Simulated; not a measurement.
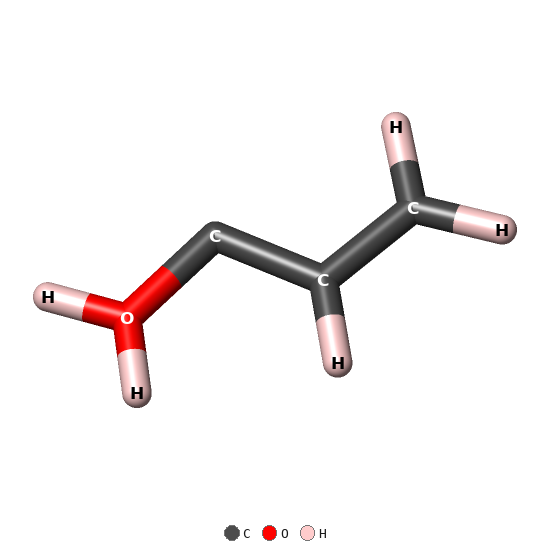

Rendered structure (stick style). Every bond is drawn as one stick, whatever its order.

State: charge +1, singlet. Computed geometry: PBE0-D4/def2-TZVP optimisation. No frequency run is at hand to confirm it as a minimum.

Description:

It has 9 atoms: 3 carbon, 5 hydrogen and 1 oxygen (C₃H₅O⁺). The point group is Cs. All atoms lie on one plane. Coordination: 2 C trigonal planar; 1 O trigonal planar; 1 C bent.

The PBE0-D4/def2-TZVP run behind this (9 atoms in its input) took 17 s of wall time on 2 threads of Arm Neoverse V2. The host was shared, so the time is rough. The program was a development build.
